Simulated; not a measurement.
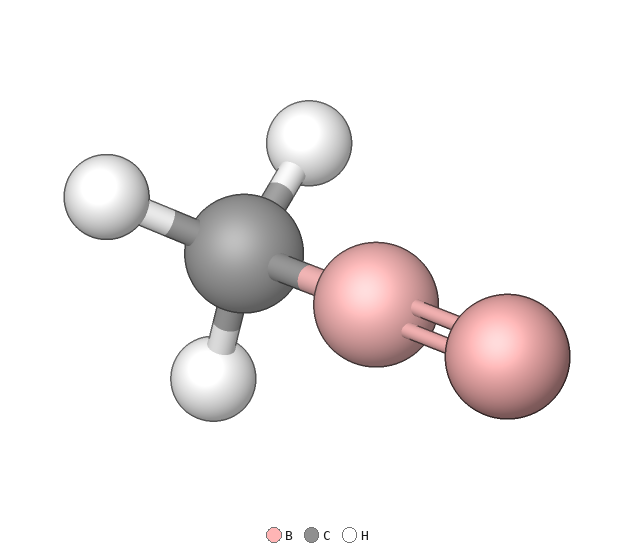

State: neutral, doublet. Computed geometry: PBE0-D4/def2-TZVP optimisation. No frequency run is at hand to confirm it as a minimum. Level of theory: UKS ωB97M-V/def2-TZVPP.

Predict the main results.

The species is CH₃B₂ (`[B]=BC`).
- ⟨S²⟩ of the determinant: 1.752

The determinant isn't a pure spin state (⟨S²⟩ up to 1.75).

Run time: the wB97M-V/def2-TZVPP run behind this (6 atoms in its input) took 88 s on 2 threads of Arm Neoverse V2. The host was shared with other jobs. The program was a development build.
